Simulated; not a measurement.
# Photoemission of amorphous ZrO2, part 2 of 7

Aim: make a small model of amorphous ZrO2 and see how disorder spreads its core levels and valence spectrum.

DFT, PBEsol, plane-wave PAW, default files, scalar-relativistic.

So far: The structure; Relaxing the atoms.

## Step 3: Dynamics at 3500 K

A short run with the thermostat set to 3500 K, starting from rest and too brief to equilibrate, lets the random network rearrange; the cutoff and mesh are cut down, since only a plausible structure is wanted. It starts from the last accepted geometry of the run before, which hadn't met its force target.

The input, input.yaml:

```yaml
crystal:
  lattice:
    - [8.1976756588, 0.0, 0.0]
    - [0.0, 8.1976756588, 0.0]
    - [0.0, 0.0, 8.1976756588]
  atoms:
    - { symbol: Zr, position: [0.46376463, 0.32846408, 0.4568079] }
    - { symbol: Zr, position: [0.34956945, 0.968521, 0.66004075] }
    - { symbol: Zr, position: [1.00399886, 0.41290204, 0.91706544] }
    - { symbol: Zr, position: [0.66625812, 0.85805078, 0.8684092] }
    - { symbol: Zr, position: [0.93179827, 0.72460478, 0.58174014] }
    - { symbol: Zr, position: [0.46912127, 0.91604759, 0.29095235] }
    - { symbol: Zr, position: [0.55299492, 0.52836245, 0.77824962] }
    - { symbol: Zr, position: [0.86962211, 0.40058611, 0.38619484] }
    - { symbol: Zr, position: [0.41610685, 0.18717769, 0.94456225] }
    - { symbol: Zr, position: [0.73353854, 0.17714277, 0.66932826] }
    - { symbol: Zr, position: [0.13503864, 0.81026309, -0.03539235] }
    - { symbol: Zr, position: [0.43283452, 0.58261783, 0.15781425] }
    - { symbol: Zr, position: [0.85996083, 0.8040462, 0.1895236] }
    - { symbol: Zr, position: [0.13885253, 0.18399472, 0.23586771] }
    - { symbol: O, position: [0.14132335, 0.82527881, 0.7056316] }
    - { symbol: O, position: [0.33796507, 0.56302362, 0.9342841] }
    - { symbol: O, position: [0.09403666, 0.56565095, 0.43261885] }
    - { symbol: O, position: [0.6449777, -0.06704535, 0.14789265] }
    - { symbol: O, position: [0.19202467, 0.57656599, 0.83497924] }
    - { symbol: O, position: [0.66747274, 0.41939949, 0.57196066] }
    - { symbol: O, position: [0.18848965, 0.26305383, 0.97508017] }
    - { symbol: O, position: [1.04883986, -0.03883076, 0.1998353] }
    - { symbol: O, position: [0.33793457, 0.05176992, 0.1338494] }
    - { symbol: O, position: [0.47538268, 0.77454333, 0.71195656] }
    - { symbol: O, position: [0.67156536, 0.18670951, 0.40583125] }
    - { symbol: O, position: [0.89608144, 0.892806, 0.94900595] }
    - { symbol: O, position: [0.37639889, 0.37868441, 0.67044773] }
    - { symbol: O, position: [0.9795873, 0.52593079, 0.69853056] }
    - { symbol: O, position: [0.77521084, 0.93817361, 0.63459598] }
    - { symbol: O, position: [0.12299718, -0.00115789, 0.76420991] }
    - { symbol: O, position: [0.79803255, 0.65088364, 0.37387] }
    - { symbol: O, position: [0.62668971, 0.64624306, 1.03278482] }
    - { symbol: O, position: [0.10285171, 0.73491698, 0.38186715] }
    - { symbol: O, position: [-0.07828073, 0.23634712, 0.78276261] }
    - { symbol: O, position: [1.03424987, 0.24334691, 0.44856752] }
    - { symbol: O, position: [0.46602319, 0.67970718, 0.36968686] }
    - { symbol: O, position: [0.34863419, 0.09171319, 0.44451356] }
    - { symbol: O, position: [0.62142249, 0.31005337, 0.88745607] }
    - { symbol: O, position: [0.35198416, 0.36145856, 0.2408945] }
    - { symbol: O, position: [1.00247379, 0.63780152, 0.07299935] }
    - { symbol: O, position: [0.93778631, 0.33342024, 0.16171974] }
    - { symbol: O, position: [0.74555438, 0.66461924, 0.76544904] }
kpoints:
  mp_grid: { grid: [1, 1, 1] }
scf:
  occupations: { method: fermi_dirac, width: 0.1 }
  n_extra_bands: 27
hamiltonian:
  xc: pbesol
  pseudopotentials: { kind: paw }
output:
  forces: true
basis:
  ecutwfc: 320
md:
  timestep: 1.5
  n_steps: 150
  ensemble: nvt_langevin
  temperature: 3500
  seed: 2
```

Run with:

```
$ dft run input.yaml --threads 8 --pin off --max-ram 40960MiB --backend cuda --events-out ev --progress --plain --runs-dir out
```

Numbers of over 12 decimals in the logs are rounded to 6 here.

The program printed:

```text
Warning: md: disabling space-group detection — thermal motion breaks the input geometry's symmetry, so no spatial operation reduces the k-mesh or symmetrises the density; time reversal is kept, so that k and −k are solved as one point where they differ and the mesh holds both, and exact exchange and, on two spinor components, a DFT+U term hold to it where the run has them: on two components no moment then forms, and  [...]
[...]
Crystal: 42 atoms, lattice volume = 550.899 Å³
Basis set: ecut = 320 eV, 7123 PW (Γ), exchange–correlation on 96×96×96 points (8 copies of the dense FFT grid, shifted against one another)
Bands: 195, of which v1, the nominal top of the filled ones, is band 168 counted from 1 (167 counted from 0)
Symmetry: 1 space group operations
k-points: 1
[...]
SCF iter   1: F=—  HF=-73535.038700 eV  |F-HF|=—  |Δ(HF+E_count)|=         —  Δρ=2.69e-2  dr2=3.25e0  ethr=1.77e-3  ⟨swp⟩=6.0  Hψ=767  notcnv=0
[...]
SCF iter   2: F=—  HF=-73536.253011 eV  |F-HF|=—  |Δ(HF+E_count)|=    1.21e0  Δρ=3.90e-2  dr2=8.11e0  ethr=9.67e-4  ⟨swp⟩=4.0  Hψ=394  notcnv=0  recentre
[...]
SCF iter  16: F=-73534.401658 eV  HF=-73534.401658 eV  |F-HF|=2.32e-8  |Δ(HF+E_count)|=   7.19e-9  Δρ=2.05e-6  dr2=3.37e-8  ethr=1.25e-11  ⟨swp⟩=4.0  Hψ=573  notcnv=0
SCF 1 converged in 16 iterations: F = -73534.401658 eV  dr2 = 3.37e-8
[...]
md step     0: t =     0.00 fs  T =     0.0 K  F+E_penalty+E_count = -73534.40165805 eV  E_kin = 0.000000 eV  (16 SCF iters)
[...]
SCF 2 converged in 10 iterations: F = -73534.412459 eV  dr2 = 3.79e-8
md step     1: t =     1.50 fs  T =   124.4 K  F+E_penalty+E_count = -73534.41245855 eV  E_kin = 0.675328 eV  (10 SCF iters)
[...]
md step     3: t =     4.50 fs  T =   388.1 K  F+E_penalty+E_count = -73534.42081696 eV  E_kin = 2.107121 eV  (12 SCF iters)
[... from here on, the SCF cycles and remarks between the steps are left out ...]
md step     5: t =     7.50 fs  T =   489.4 K  F+E_penalty+E_count = -73534.35058306 eV  E_kin = 2.657128 eV  (11 SCF iters)
md step     7: t =    10.50 fs  T =   589.4 K  F+E_penalty+E_count = -73534.11578471 eV  E_kin = 3.199791 eV  (9 SCF iters)
md step     9: t =    13.50 fs  T =   783.9 K  F+E_penalty+E_count = -73533.68399827 eV  E_kin = 4.255941 eV  (11 SCF iters)
md step    11: t =    16.50 fs  T =   865.9 K  F+E_penalty+E_count = -73533.26875631 eV  E_kin = 4.700955 eV  (10 SCF iters)
md step    13: t =    19.50 fs  T =  1193.1 K  F+E_penalty+E_count = -73533.28878639 eV  E_kin = 6.477306 eV  (9 SCF iters)
md step    15: t =    22.50 fs  T =  1329.6 K  F+E_penalty+E_count = -73533.71380235 eV  E_kin = 7.218041 eV  (8 SCF iters)
md step    17: t =    25.50 fs  T =  1398.6 K  F+E_penalty+E_count = -73533.99984391 eV  E_kin = 7.592658 eV  (8 SCF iters)
md step    19: t =    28.50 fs  T =  1401.9 K  F+E_penalty+E_count = -73533.99781112 eV  E_kin = 7.610632 eV  (9 SCF iters)
md step    21: t =    31.50 fs  T =  1620.0 K  F+E_penalty+E_count = -73533.85510912 eV  E_kin = 8.794702 eV  (9 SCF iters)
md step    23: t =    34.50 fs  T =  1885.5 K  F+E_penalty+E_count = -73533.88682802 eV  E_kin = 10.236089 eV  (8 SCF iters)
md step    25: t =    37.50 fs  T =  2128.8 K  F+E_penalty+E_count = -73534.25598892 eV  E_kin = 11.557250 eV  (8 SCF iters)
md step    27: t =    40.50 fs  T =  2329.3 K  F+E_penalty+E_count = -73534.51197720 eV  E_kin = 12.645324 eV  (8 SCF iters)
md step    29: t =    43.50 fs  T =  2381.3 K  F+E_penalty+E_count = -73534.56832043 eV  E_kin = 12.927854 eV  (8 SCF iters)
md step    31: t =    46.50 fs  T =  2503.7 K  F+E_penalty+E_count = -73534.60707837 eV  E_kin = 13.592192 eV  (8 SCF iters)
md step    32: t =    48.00 fs  T =  2710.6 K  F+E_penalty+E_count = -73534.58976017 eV  E_kin = 14.715840 eV  (8 SCF iters)
md step    33: t =    49.50 fs  T =  2858.4 K  F+E_penalty+E_count = -73534.44798004 eV  E_kin = 15.518119 eV  (8 SCF iters)
md step    34: t =    51.00 fs  T =  2789.7 K  F+E_penalty+E_count = -73534.13953232 eV  E_kin = 15.145048 eV  (8 SCF iters)
md step    35: t =    52.50 fs  T =  2686.0 K  F+E_penalty+E_count = -73533.66312857 eV  E_kin = 14.581950 eV  (9 SCF iters)
md step    36: t =    54.00 fs  T =  2603.4 K  F+E_penalty+E_count = -73533.07390338 eV  E_kin = 14.133771 eV  (9 SCF iters)
md step    37: t =    55.50 fs  T =  2455.2 K  F+E_penalty+E_count = -73532.52325308 eV  E_kin = 13.328992 eV  (8 SCF iters)
md step    38: t =    57.00 fs  T =  2527.0 K  F+E_penalty+E_count = -73532.04646271 eV  E_kin = 13.718702 eV  (9 SCF iters)
md step    39: t =    58.50 fs  T =  2505.8 K  F+E_penalty+E_count = -73531.68680647 eV  E_kin = 13.603928 eV  (9 SCF iters)
md step    40: t =    60.00 fs  T =  2592.4 K  F+E_penalty+E_count = -73531.44017005 eV  E_kin = 14.073839 eV  (11 SCF iters)
md step    41: t =    61.50 fs  T =  2669.2 K  F+E_penalty+E_count = -73531.21980397 eV  E_kin = 14.491107 eV  (9 SCF iters)
md step    42: t =    63.00 fs  T =  2487.4 K  F+E_penalty+E_count = -73530.91249292 eV  E_kin = 13.503792 eV  (8 SCF iters)
md step    43: t =    64.50 fs  T =  2509.5 K  F+E_penalty+E_count = -73530.55568083 eV  E_kin = 13.623732 eV  (8 SCF iters)
md step    44: t =    66.00 fs  T =  2437.6 K  F+E_penalty+E_count = -73530.25514464 eV  E_kin = 13.233646 eV  (8 SCF iters)
md step    45: t =    67.50 fs  T =  2300.0 K  F+E_penalty+E_count = -73530.03388021 eV  E_kin = 12.486545 eV  (8 SCF iters)
md step    46: t =    69.00 fs  T =  2375.8 K  F+E_penalty+E_count = -73529.95505089 eV  E_kin = 12.897979 eV  (9 SCF iters)
md step    47: t =    70.50 fs  T =  2443.6 K  F+E_penalty+E_count = -73530.07653902 eV  E_kin = 13.266360 eV  (8 SCF iters)
md step    48: t =    72.00 fs  T =  2508.9 K  F+E_penalty+E_count = -73530.31410714 eV  E_kin = 13.620678 eV  (8 SCF iters)
md step    49: t =    73.50 fs  T =  2466.6 K  F+E_penalty+E_count = -73530.57312551 eV  E_kin = 13.391197 eV  (8 SCF iters)
[...]
iter 1 solved again at ethr=2.40e-5 eV; its pass at ethr=3.10e-3 eV (dr2=8.07e-2 eV) is discarded
[...]
SCF iter  11: F=-73530.866496 eV  HF=-73530.866496 eV  |F-HF|=3.58e-9  |Δ(HF+E_count)|=   7.17e-9  Δρ=1.48e-6  dr2=1.13e-8  ethr=1.25e-11  ⟨swp⟩=4.0  Hψ=508  notcnv=0
SCF 51 converged in 11 iterations: F = -73530.866496 eV  dr2 = 1.13e-8
[...]
md step    50: t =    75.00 fs  T =  2468.7 K  F+E_penalty+E_count = -73530.86649577 eV  E_kin = 13.402424 eV  (11 SCF iters)
[...]
SCF iter   1: F=—  HF=-73531.147604 eV  |F-HF|=—  |Δ(HF+E_count)|=         —  Δρ=1.09e-3  dr2=2.44e-3  ethr=8.10e-6  ⟨swp⟩=4.0  Hψ=569  notcnv=0
[...]
SCF iter   2: F=—  HF=-73531.147965 eV  |F-HF|=—  |Δ(HF+E_count)|=   3.61e-4  Δρ=7.76e-4  dr2=4.01e-3  ethr=7.27e-7  ⟨swp⟩=2.0  Hψ=346  notcnv=0
[...]
SCF iter   5: F=—  HF=-73531.147092 eV  |F-HF|=—  |Δ(HF+E_count)|=   9.66e-4  Δρ=4.80e-5  dr2=1.73e-5  ethr=5.15e-8  ⟨swp⟩=2.0  Hψ=306  notcnv=0
[...]
SCF iter   7: F=—  HF=-73531.147086 eV  |F-HF|=—  |Δ(HF+E_count)|=   1.40e-7  Δρ=6.14e-6  dr2=2.07e-7  ethr=4.04e-10  ⟨swp⟩=2.0  Hψ=306  notcnv=0
[...]
SCF iter   9: F=-73531.147086 eV  HF=-73531.147086 eV  |F-HF|=1.02e-8  |Δ(HF+E_count)|=   1.63e-9  Δρ=1.58e-6  dr2=1
```

It took 35 s on 1 × NVIDIA GB200 with 8 threads of Arm Neoverse V2, shared host; peak memory 1 GiB; 62 s of CPU time.

In the SCF lines HF is the Harris–Foulkes energy and dr2 the Hartree energy of the density residual, in eV; the loop may stop once dr2 is under the threshold and the program's other checks hold. Hψ counts applications of the Hamiltonian.

The trajectory, sampled:

```csv
time (fs),T (K),potential (meV/atom)
0.0,0,0.0
15.0,818,22.5
30.0,1468,10.6
45.0,2409,-4.6
60.0,2592,70.5
75.0,2469,84.2
90.0,2985,66.7
105.0,2989,93.3
120.0,3475,61.3
135.0,3608,8.4
150.0,4017,-27.1
165.0,3731,24.3
180.0,4241,-52.4
195.0,4425,-95.5
210.0,3859,-79.8
225.0,4232,-125.8
```

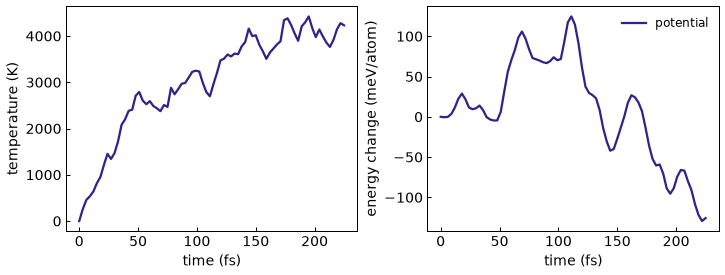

Temperature and energies against time.

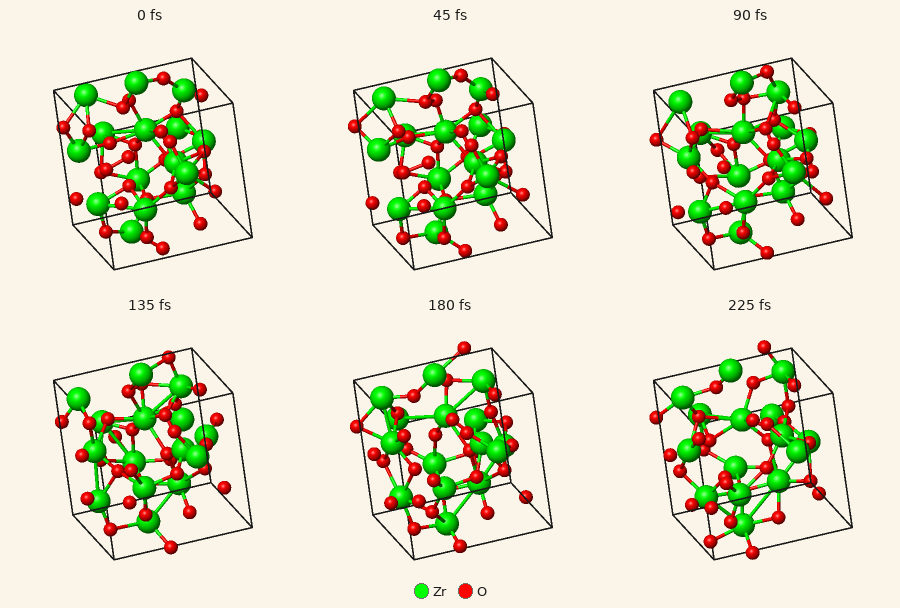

6 frames of the run. Bonds to atoms that aren't drawn are left out.

Mean square displacement at the end: Zr 0.65 Å², O 1.8 Å².

The pair distribution g(r) has structure finer than the step of the table below, so its rows give means over 0.25 Å, whole bins alone (the curve runs from 0.0359 to 5.70 Å). Peaks (Å: height): O–O 2.331: 1.18, 2.618: 1.65, 2.833: 1.75, 3.335: 1.45, 3.909: 1.10, 4.411: 0.931; O–Zr 2.044: 4.94, 4.627: 1.65; Zr–Zr 2.905: 1.29, 3.407: 2.75, 3.622: 2.61, 3.981: 2.12, 4.698: 0.918, 4.985: 0.972, 5.631: 1.13.

From the last frames. The pair distribution g(r) by r; means over each step:

```csv
r (Å),O–O,O–Zr,Zr–Zr
1.25,0,0,0
1.50,0,0.00152,0
1.75,0,0.706,0
2.00,0.113,3.55,0
2.25,0.711,2.38,0
2.50,1.29,1.15,0.143
2.75,1.57,0.744,0.380
3.00,1.51,0.385,0.985
3.25,1.20,0.616,1.53
3.50,1.13,0.587,1.69
3.75,0.875,0.595,2.09
4.00,0.941,0.864,1.54
4.25,0.818,1.11,0.625
4.50,0.809,1.41,0.701
4.75,0.807,1.43,0.746
5.00,0.990,1.12,0.811
5.25,1.06,1.06,0.587
5.50,1.10,0.846,0.612
```

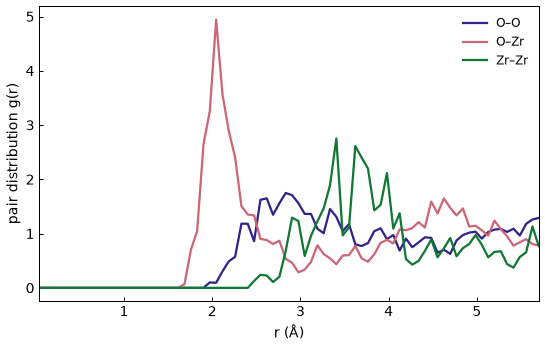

Pair distribution g(r), plotted against r.

Beyond half the shortest lattice vector, 4.1 Å, g(r) counts periodic images.

This step gave:

| Item | Value |
| --- | --- |
| free energy | -73539.6836 eV |
| energy at zero smearing | -73539.6819 eV |
| smearing term TS | 0.003525 eV |
| Fermi energy | 10.43 eV |
| gap by band count | 1.403 eV |
| symmetry operations | 1 |

[end of part 2 of 7]

[Logs are printed without paths, hosts, clocks, repeated set-up lines and the standing remarks that a program may print on its own settings, such as how far it seeks lower states.]

[Hosts, paths, dates, database ids (printed as entryN), source tags and the programs' standing remarks are cut or masked in the printed files.]

[Maps of the electrostatic potential energy from the program leave out the sawtooth potential of an applied field or a dipole correction, so their vacuum need not be flat; work functions include it.]
